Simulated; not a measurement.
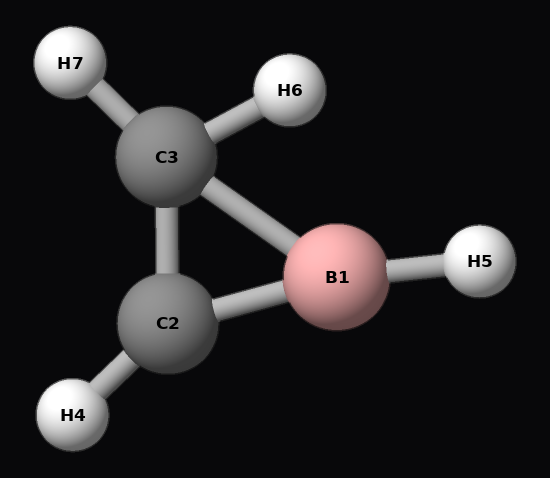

The questions are on Mulliken charges. State: charge +1, singlet. The geometry was computed by an optimisation with PBE0-D4/def2-TZVP. No frequency run is at hand to confirm it as a minimum. Level of theory: RKS PBE0-D4/def2-TZVP.

Q: Which atom carries the highest charge (most positive or least negative)?

A: H6 (0.28 e).

Q: And the lowest?

A: C3 (−0.10 e).

List the Mulliken charges.

```json
{"atom": "B1", "value (e)": "0.06"}
{"atom": "C2", "value (e)": "0.03"}
{"atom": "C3", "value (e)": "−0.10"}
{"atom": "H4", "value (e)": "0.26"}
{"atom": "H5", "value (e)": "0.20"}
{"atom": "H6", "value (e)": "0.28"}
{"atom": "H7", "value (e)": "0.27"}
```

Mulliken values depend strongly on the basis set and can even reverse the polarity of a bond.

The PBE0-D4/def2-TZVP run behind this (7 atoms in its input) took 15 s of wall time on 2 threads of Arm Neoverse V1. The host was shared with other jobs. The program was a development build.
